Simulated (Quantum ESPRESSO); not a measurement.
# Band structure of SnSe₂

A single layer of SnSe₂ with a hexagonal cell, 3.2 Å from its lowest to its highest nuclei; a = 3.872 Å in the plane. The bands below were taken from a PBE calculation by Quantum ESPRESSO (a plane-wave cutoff of 1415 eV). Dots are the computed points. Zero is the top of the valence band.

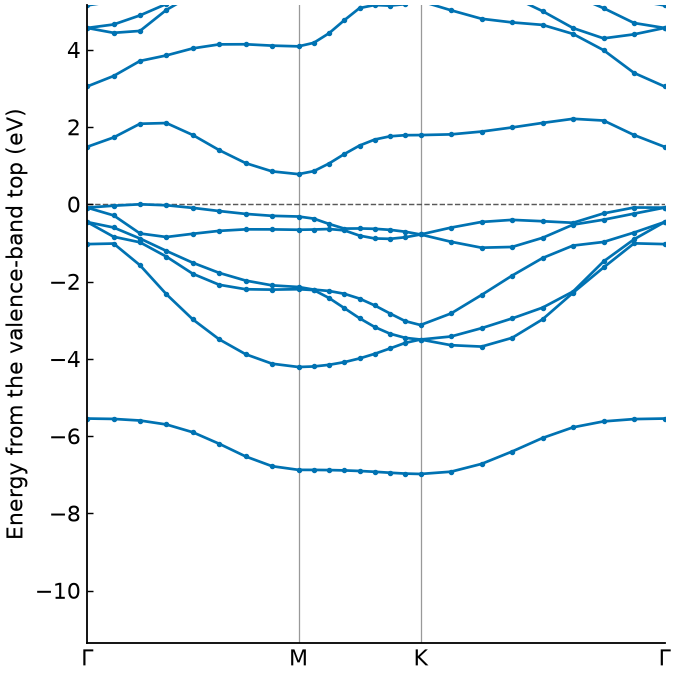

Along this path the valence-band top lies between Γ and M (about 25 % of the way from Γ) and the conduction-band bottom at M. That makes an indirect gap of 0.78 eV. Vertical transitions start at 1.10 eV, at M. The top valence bands (5 of them) reach down to −4.2 eV. A gap of 1.3 eV parts them from the next set. Spin–orbit coupling is left out.

Wall times in the study that this comes from, which may hold more runs than are used here (Quantum ESPRESSO's pw.x, PBE, SnSe2, 3 atoms, cutoff 104 Ry), all on 4 MPI ranks of Arm Neoverse V1, shared host:

| run | k-mesh | wall time |
| --- | --- | --- |
| SCF | 9×9×1 | 61 s |
| bands at fixed density | – | 25 s |

Each time is that of one step. Some steps read the files of earlier runs, which need not all be listed here.

[This study's Quantum ESPRESSO runs used version 7.5.]
